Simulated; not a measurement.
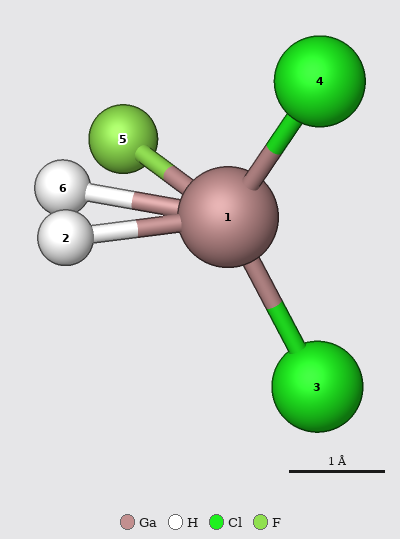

Figure 1. The starting structure (ball-and-stick view, seen at a tilt; atoms are numbered from 1 in the order of the input). Sticks mark near contacts.

**Molecular dynamics, with input and output: GaH2Cl2F (part 1 of 3)**

GaH2Cl2F, computed with RHF/def2-SVP.

It belongs to a series of runs on one base structure; here: dynamics from the highest image of the converged band. Figures and captions count atoms from 1; the log counts them from 0 in places.

**Input file**
```yaml
crystal:
  periodic: [false, false, false]
  atoms:
    - { symbol: Ga, position_ang: [0.013013, -0.27077, -0.077004] }
    - { symbol: H, position_ang: [0.028217, 0.015477, 1.661963] }
    - { symbol: Cl, position_ang: [1.876119, 0.167467, -1.014527] }
    - { symbol: Cl, position_ang: [-1.875647, 0.118292, -0.984375] }
    - { symbol: F, position_ang: [0.045001, -1.940346, 0.888322] }
    - { symbol: H, position_ang: [0.041697, -1.002019, 1.607922] }
basis:
  gaussian: { orbitals: def2-SVP }
hamiltonian:
  xc: hf
md:
  timestep: 0.5
  n_steps: 200
  ensemble: nve
  temperature: 100.0
  initial_velocities: maxwell_boltzmann
  seed: 7421
```

Machine: 1 thread of Arm Neoverse V1, 24 GiB of memory available, shared host.

Run as:
```bash
dft run input.yaml --threads 1 --pin off --max-ram 2048MiB --backend cpu --events-out ev --progress --plain --runs-dir out
```

**Output**
```
Engine: dft, aarch64-unknown-linux-gnu
Functional definition: HF
  exchange = exact_x
  correlation = 0
919 factors; integrals over basis functions are off by at most 4.5e-4 eV
mean field evaluation 1: about -80062.2383 eV, gradient 2.9e1 eV
mean field evaluation 2: about -80062.2408 eV, gradient 2.9e1 eV
mean field evaluation 4: about -80064.2880 eV, gradient 2.1e0 eV
mean field evaluation 8: about -80064.3033 eV, gradient 5.6e-5 eV
mean field -80064.30329965 eV, -2942.3088767284 hartree, gradient 9.6e-6 eV, S^2 0.000000; 0 other end points of the search recorded, 0 dependent functions left out
the calculation of the forces begins
reference -80064.30329965 eV, -2942.3088767284 hartree; 38, 38 occupied and 54, 54 virtual orbitals, 919 factors
md step     0: t =     0.00 fs  T =   100.0 K  F+E_penalty+E_count = -80064.30329965 eV  E_kin = 0.051704 eV  conserved = -80064.25159565 eV  (28 SCF iters)
these checks for a lower state are left out or cut short: starts, cluster_reference, orbital_swaps, neighbouring_geometries, increment
919 factors; integrals over basis functions are off by at most 4.5e-4 eV
mean field evaluation 16: about -80064.3030 eV, gradient 2.4e-3 eV
mean field -80064.30301952 eV, -2942.3088664334 hartree, gradient 2.8e-5 eV, S^2 0.000000; 0 other end points of the search recorded, 0 dependent functions left out
the calculation of the forces begins
reference -80064.30301952 eV, -2942.3088664334 hartree; 38, 38 occupied and 54, 54 virtual orbitals, 919 factors
md step     1: t =     0.50 fs  T =    99.5 K  F+E_penalty+E_count = -80064.30301952 eV  E_kin = 0.051431 eV  conserved = -80064.25158805 eV  (34 SCF iters)
[... from here on the SCF iterations and repeated set-up lines of each step are left out, up to the last step ...]
md step     2: t =     1.00 fs  T =    98.1 K  F+E_penalty+E_count = -80064.30231521 eV  E_kin = 0.050745 eV  conserved = -80064.25157042 eV  (34 SCF iters)
md step     3: t =     1.50 fs  T =    96.5 K  F+E_penalty+E_count = -80064.30145737 eV  E_kin = 0.049914 eV  conserved = -80064.25154334 eV  (35 SCF iters)
md step     4: t =     2.00 fs  T =    95.5 K  F+E_penalty+E_count = -80064.30086918 eV  E_kin = 0.049362 eV  conserved = -80064.25150760 eV  (34 SCF iters)
md step     5: t =     2.50 fs  T =    96.0 K  F+E_penalty+E_count = -80064.30111235 eV  E_kin = 0.049648 eV  conserved = -80064.25146466 eV  (35 SCF iters)
md step     6: t =     3.00 fs  T =    99.5 K  F+E_penalty+E_count = -80064.30286817 eV  E_kin = 0.051452 eV  conserved = -80064.25141588 eV  (34 SCF iters)
md step     7: t =     3.50 fs  T =   107.4 K  F+E_penalty+E_count = -80064.30691614 eV  E_kin = 0.055553 eV  conserved = -80064.25136342 eV  (35 SCF iters)
md step     8: t =     4.00 fs  T =   121.4 K  F+E_penalty+E_count = -80064.31410366 eV  E_kin = 0.062793 eV  conserved = -80064.25131095 eV  (35 SCF iters)
md step     9: t =     4.50 fs  T =   143.2 K  F+E_penalty+E_count = -80064.32529502 eV  E_kin = 0.074030 eV  conserved = -80064.25126546 eV  (35 SCF iters)
md step    10: t =     5.00 fs  T =   174.1 K  F+E_penalty+E_count = -80064.34127553 eV  E_kin = 0.090036 eV  conserved = -80064.25123980 eV  (35 SCF iters)
md step    11: t =     5.50 fs  T =   215.3 K  F+E_penalty+E_count = -80064.36257587 eV  E_kin = 0.111321 eV  conserved = -80064.25125480 eV  (35 SCF iters)
md step    12: t =     6.00 fs  T =   266.6 K  F+E_penalty+E_count = -80064.38918672 eV  E_kin = 0.137847 eV  conserved = -80064.25133998 eV  (35 SCF iters)
md step    13: t =     6.50 fs  T =   326.2 K  F+E_penalty+E_count = -80064.42017347 eV  E_kin = 0.168650 eV  conserved = -80064.25152388 eV  (34 SCF iters)
md step    14: t =     7.00 fs  T =   389.8 K  F+E_penalty+E_count = -80064.45334217 eV  E_kin = 0.201535 eV  conserved = -80064.25180747 eV  (35 SCF iters)
md step    15: t =     7.50 fs  T =   451.1 K  F+E_penalty+E_count = -80064.48535860 eV  E_kin = 0.233241 eV  conserved = -80064.25211750 eV  (35 SCF iters)
md step    16: t =     8.00 fs  T =   504.2 K  F+E_penalty+E_count = -80064.51296525 eV  E_kin = 0.260694 eV  conserved = -80064.25227101 eV  (36 SCF iters)
md step    17: t =     8.50 fs  T =   548.5 K  F+E_penalty+E_count = -80064.53565250 eV  E_kin = 0.283605 eV  conserved = -80064.25204753 eV  (35 SCF iters)
md step    18: t =     9.00 fs  T =   593.9 K  F+E_penalty+E_count = -80064.55852247 eV  E_kin = 0.307083 eV  conserved = -80064.25143943 eV  (36 SCF iters)
md step    19: t =     9.50 fs  T =   659.2 K  F+E_penalty+E_count = -80064.59172996 eV  E_kin = 0.340845 eV  conserved = -80064.25088508 eV  (36 SCF iters)
md step    20: t =    10.00 fs  T =   759.6 K  F+E_penalty+E_count = -80064.64374086 eV  E_kin = 0.392758 eV  conserved = -80064.25098336 eV  (36 SCF iters)
md step    21: t =    10.50 fs  T =   891.8 K  F+E_penalty+E_count = -80064.71288571 eV  E_kin = 0.461095 eV  conserved = -80064.25179068 eV  (36 SCF iters)
md step    22: t =    11.00 fs  T =  1033.0 K  F+E_penalty+E_count = -80064.78679164 eV  E_kin = 0.534100 eV  conserved = -80064.25269197 eV  (36 SCF iters)
md step    23: t =    11.50 fs  T =  1157.0 K  F+E_penalty+E_count = -80064.85130128 eV  E_kin = 0.598219 eV  conserved = -80064.25308214 eV  (35 SCF iters)
md step    24: t =    12.00 fs  T =  1250.9 K  F+E_penalty+E_count = -80064.89961802 eV  E_kin = 0.646766 eV  conserved = -80064.25285191 eV  (36 SCF iters)
md step    25: t =    12.50 fs  T =  1319.4 K  F+E_penalty+E_count = -80064.93444526 eV  E_kin = 0.682180 eV  conserved = -80064.25226516 eV  (35 SCF iters)
md step    26: t =    13.00 fs  T =  1378.4 K  F+E_penalty+E_count = -80064.96433084 eV  E_kin = 0.712679 eV  conserved = -80064.25165150 eV  (35 SCF iters)
md step    27: t =    13.50 fs  T =  1445.4 K  F+E_penalty+E_count = -80064.99857770 eV  E_kin = 0.747320 eV  conserved = -80064.25125766 eV  (36 SCF iters)
md step    28: t =    14.00 fs  T =  1531.8 K  F+E_penalty+E_count = -80065.04322088 eV  E_kin = 0.791989 eV  conserved = -80064.25123211 eV  (36 SCF iters)
md step    29: t =    14.50 fs  T =  1638.1 K  F+E_penalty+E_count = -80065.09857454 eV  E_kin = 0.846942 eV  conserved = -80064.25163225 eV  (36 SCF iters)
md step    30: t =    15.00 fs  T =  1752.3 K  F+E_penalty+E_count = -80065.15840928 eV  E_kin = 0.906028 eV  conserved = -80064.25238081 eV  (36 SCF iters)
md step    31: t =    15.50 fs  T =  1853.4 K  F+E_penalty+E_count = -80065.21145857 eV  E_kin = 0.958288 eV  conserved = -80064.25317061 eV  (36 SCF iters)
md step    32: t =    16.00 fs  T =  1920.7 K  F+E_penalty+E_count = -80065.24651657 eV  E_kin = 0.993076 eV  conserved = -80064.25344072 eV  (35 SCF iters)
md step    33: t =    16.50 fs  T =  1950.0 K  F+E_penalty+E_count = -80065.26093064 eV  E_kin = 1.008217 eV  conserved = -80064.25271328 eV  (36 SCF iters)
md step    34: t =    17.00 fs  T =  1964.1 K  F+E_penalty+E_count = -80065.26688215 eV  E_kin = 1.015542 eV  conserved = -80064.25134060 eV  (35 SCF iters)
md step    35: t =    17.50 fs  T =  2000.6 K  F+E_penalty+E_count = -80065.28506466 eV  E_kin = 1.034412 eV  conserved = -80064.25065289 eV  (37 SCF iters)
md step    36: t =    18.00 fs  T =  2077.2 K  F+E_penalty+E_count = -80065.32542823 eV  E_kin = 1.073972 eV  conserved = -80064.25145643 eV  (36 SCF iters)
md step    37: t =    18.50 fs  T =  2172.4 K  F+E_penalty+E_count = -80065.37609702 eV  E_kin = 1.123232 eV  conserved = -80064.25286484 eV  (36 SCF iters)
md step    38: t =    19.00 fs  T =  2247.7 K  F+E_penalty+E_count = -80065.41571782 eV  E_kin = 1.162161 eV  conserved = -80064.25355654 eV  (36 SCF iters)
md step    39: t =    19.50 fs  T =  2281.3 K  F+E_penalty+E_count = -80065.43273237 eV  E_kin = 1.179510 eV  conserved = -80064.25322199 eV  (36 SCF iters)
md step    40: t =    20.00 fs  T =  2279.7 K  F+E_penalty+E_count = -80065.43107145 eV  E_kin = 1.178711 eV  conserved = -80064.25236092 eV  (36 SCF iters)
md step    41: t =    20.50 fs  T =  2266.5 K  F+E_penalty+E_count = -80065.42341439 eV  E_kin = 1.171869 eV  conserved = -80064.25154509 eV  (37 SCF iters)
md step    42: t =    21.00 fs  T =  2265.3 K  F+E_penalty+E_count = -80065.42235161 eV  E_kin = 1.171240 eV  conserved = -80064.25111128 eV  (37 SCF iters)
md step    43: t =    21.50 fs  T =  2289.1 K  F+E_penalty+E_count = -80065.43472431 eV  E_kin = 1.183537 eV  conserved = -80064.25118736 eV  (37 SCF iters)
md step    44: t =    22.00 fs  T =  2335.5 K  F+E_penalty+E_count = -80065.45932475 eV  E_kin = 1.207563 eV  conserved = -80064.25176200 eV  (36 SCF iters)
md step    45: t =    22.50 fs  T =  2387.6 K  F+E_penalty+E_count = -80065.48713270 eV  E_kin = 1.234468 eV  conserved = -80064.25266512 eV  (36 SCF iters)
md step    46: t =    23.00 fs  T =  2419.3 K  F+E_penalty+E_count = -80065.50436033 eV  E_kin = 1.250883 eV  conserved = -80064.25347733 eV  (35 SCF iters)
md step    47: t =    23.50 fs  T =  2409.5 K  F+E_penalty+E_count = -80065.49934340 eV  E_kin = 1.245787 eV  conserved = -80064.25355612 eV  (35 SCF iters)
md step    48: t =    24.00 fs  T =  2358.8 K  F+E_penalty+E_count = -80065.47212862 eV  E_kin = 1.219598 eV  conserved = -80064.25253071 eV  (35 SCF iters)
md step    49: t =    24.50 fs  T =  2297.5 K  F+E_penalty+E_count = -80065.43898723 eV  E_kin = 1.187894 eV  conserved = -80064.25109320 eV  (35 SCF iters)
md step    50: t =    25.00 fs  T =  2263.9 K  F+E_penalty+E_count = -80065.42126508 eV  E_kin = 1.170523 eV  conserved = -80064.25074167 eV  (36 SCF iters)
md step    51: t =    25.50 fs  T =  2267.2 K  F+E_penalty+E_count = -80065.42410788 eV  E_kin = 1.172222 eV  conserved = -80064.25188567 eV  (35 SCF iters)
md step    52: t =    26.00 fs  T =  2277.6 K  F+E_penalty+E_count = -80065.43083711 eV  E_kin = 1.177600 eV  conserved = -80064.25323698 eV  (34 SCF iters)
md step    53: t =    26.50 fs  T =  2257.7 K  F+E_penalty+E_count = -80065.42090374 eV  E_kin = 1.167300 eV  conserved = -80064.25360419 eV  (34 SCF iters)
md step    54: t =    27.00 fs  T =  2194.6 K  F+E_penalty+E_count = -80065.38767534 eV  E_kin = 1.134687 eV  conserved = -80064.25298826 eV  (34 SCF iters)
md step    55: t =    27.50 fs  T =  2103.6 K  F+E_penalty+E_count = -80065.33965341 eV  E_kin = 1.087642 eV  conserved = -80064.25201153 eV  (34 SCF iters)
md step    56: t =    28.00 fs  T =  2012.2 K  F+E_penalty+E_count = -80065.29159463 eV  E_kin = 1.040375 eV  conserved = -80064.25122006 eV  (35 SCF iters)
md step    57: t =    28.50 fs  T =  1943.8 K  F+E_penalty+E_count = -80065.25590608 eV  E_kin = 1.005021 eV  conserved = -80064.25088532 eV  (35 SCF iters)
md step    58: t =    29.00 fs  T =  1908.6 K  F+E_penalty+E_count = -80065.23792805 eV  E_kin = 0.986841 eV  conserved = -80064.25108732 eV  (34 SCF iters)
md step    59: t =    29.50 fs  T =  1900.7 K  F+E_penalty+E_count = -80065.23447711 eV  E_kin = 0.982713 eV  conserved = -80064.25176409 eV  (34 SCF iters)
md step    60: t =    30.00 fs  T =  1900.0 K  F+E_penalty+E_count = -80065.23501123 eV  E_kin = 0.982352 eV  conserved = -80064.25265960 eV  (33 SCF iters)
md step    61: t =    30.50 fs  T =  1881.6 K  F+E_penalty+E_count = -80065.22608450 eV  E_kin = 0.972843 eV  conserved = -80064.25324158 eV  (34 SCF iters)
md step    62: t =    31.00 fs  T =  1831.5 K  F+E_penalty+E_count = -80065.19983771 eV  E_kin = 0.946974 eV  conserved = -80064.25286412 eV  (34 SCF iters)
md step    63: t =    31.50 fs  T =  1763.5 K  F+E_penalty+E_count = -80065.16325414 eV  E_kin = 0.911786 eV  conserved = -80064.25146838 eV  (33 SCF iters)
md step    64: t =    32.00 fs  T =  1716.5 K  F+E_penalty+E_count = -80065.13773617 eV  E_kin = 0.887511 eV  conserved = -80064.25022563 eV  (26 SCF iters)
md step    65: t =    32.50 fs  T =  1723.3 K  F+E_penalty+E_count = -80065.14151041 eV  E_kin = 0.891005 eV  conserved = -80064.25050554 eV  (25 SCF iters)
md step    66: t =    33.00 fs  T =  1776.6 K  F+E_penalty+E_count = -80065.17052775 eV  E_kin = 0.918557 eV  conserved = -80064.25197043 eV  (26 SCF iters)
md step    67: t =    33.50 fs  T =  1837.4 K  F+E_penalty+E_count = -80065.20309853 eV  E_kin = 0.950019 eV  conserved = -80064.25307903 eV  (33 SCF iters)
md step    68: t =    34.00 fs  T =  1873.5 K  F+E_penalty+E_count = -80065.22173649 eV  E_kin = 0.968671 eV  conserved = -80064.25306590 eV  (33 SCF iters)
md step    69: t =    34.50 fs  T =  1882.0 K  F+E_penalty+E_count = -80065.22535946 eV  E_kin = 0.973070 eV  conserved = -80064.25228991 eV  (34 SCF iters)
md step    70: t =    35.00 fs  T =  1883.1 K  F+E_penalty+E_count = -80065.22505558 eV  E_kin = 0.973642 eV  conserved = -80064.25141318 eV  (26 SCF iters)
md step    71: t =    35.50 fs  T =  1901.8 K  F+E_penalty+E_count = -80065.23420179 eV  E_kin = 0.983324 eV  conserved = -80064.25087761 eV  (27 SCF iters)
md step    72: t =    36.00 fs  T =  1954.1 K  F+E_penalty+E_count = -80065.26119645 eV  E_kin = 1.010328 eV  conserved = -80064.25086813 eV  (26 SCF iters)
md step    73: t =    36.50 fs  T =  2040.0 K  F+E_penalty+E_count = -80065.30616919 eV  E_kin = 1.054769 eV  conserved = -80064.25140033 eV  (27 SCF iters)
md step    74: t =    37.00 fs  T =  2143.6 K  F+E_penalty+E_count = -80065.36068521 eV  E_kin = 1.108351 eV  conserved = -80064.25233428 eV  (26 SCF iters)
md step    75: t =    37.50 fs  T =  2237.7 K  F+E_penalty+E_count = -80065.41028898 eV  E_kin = 1.157000 eV  conserved = -80064.25328886 eV  (34 SCF iters)
md step    76: t =    38.00 fs  T =  2296.3 K  F+E_penalty+E_count = -80065.44090381 eV  E_kin = 1.187287 eV  conserved = -80064.25361687 eV  (34 SCF iters)
md step    77: t =    38.50 fs  T =  2313.0 K  F+E_penalty+E_count = -80065.44873585 eV  E_kin = 1.195938 eV  conserved = -80064.25279827 eV  (34 SCF iters)
md step    78: t =    39.00 fs  T =  2312.8 K  F+E_penalty+E_count = -80065.44711770 eV  E_kin = 1.195821 eV  conserved = -80064.25129651 eV  (34 SCF iters)
md step    79: t =    39.50 fs  T =  2336.0 K  F+E_penalty+E_count = -80065.45845866 eV  E_kin = 1.207814 eV  conserved = -80064.25064455 eV  (27 SCF iters)
md step    80: t =    40.00 fs  T =  2399.3 K  F+E_penalty+E_count = -80065.49216021 eV  E_kin = 1.240531 eV  conserved = -80064.25162890 eV  (26 SCF iters)
md step    81: t =    40.50 fs  T =  2476.9 K  F+E_penalty+E_count = -80065.53377982 eV  E_kin = 1.280654 eV  conserved = -80064.25312570 eV  (34 SCF iters)
md step    82: t =    41.00 fs  T =  2527.6 K  F+E_penalty+E_count = -80065.56059037 eV  E_kin = 1.306862 eV  conserved = -80064.25372835 eV  (34 SCF iters)
md step    83: t =    41.50 fs  T =  2531.7 K  F+E_penalty+E_count = -80065.56221142 eV  E_kin = 1.308969 eV  conserved = -80064.25324195 eV  (35 SCF iters)
md step    84: t =    42.00 fs  T =  2499.9 K  F+E_penalty+E_count = -80065.54481752 eV  E_kin = 1.292540 eV  conserved = -80064.25227728 eV  (35 SCF iters)
md step    85: t =    42.50 fs  T =  2458.7 K  F+E_penalty+E_count = -80065.52269761 eV  E_kin = 1.271258 eV  conserved = -80064.25143954 eV  (26 SCF iters)
md step    86: t =    43.00 fs  T =  2432.6 K  F+E_penalty+E_count = -80065.50879402 eV  E_kin = 1.257741 eV  conserved = -80064.25105324 eV  (27 SCF iters)
md step    87: t =    43.50 fs  T =  2433.0 K  F+E_penalty+E_count = -80065.50916270 eV  E_kin = 1.257940 eV  conserved = -80064.25122242 eV  (26 SCF iters)
md step    88: t =    44.00 fs  T =  2454.7 K  F+E_penalty+E_count = -80065.52107584 eV  E_kin = 1.269177 eV  conserved = -80064.25189850 eV  (27 SCF iters)
md step    89: t =    44.50 fs  T =  2477.7 K  F+E_penalty+E_count = -80065.53393037 eV  E_kin = 1.281089 eV  conserved = -80064.25284149 eV  (26 SCF iters)
md step    90: t =    45.00 fs  T =  2475.5 K  F+E_penalty+E_count = -80065.53346136 eV  E_kin = 1.279931 eV  conserved = -80064.25352994 eV  (26 SCF iters)
```

Run time: the run behind this (6 atoms in its input) took 6.6 min (wall time) on one thread of Arm Neoverse V1. The machine was shared, so the time is rough. The program was a development build.
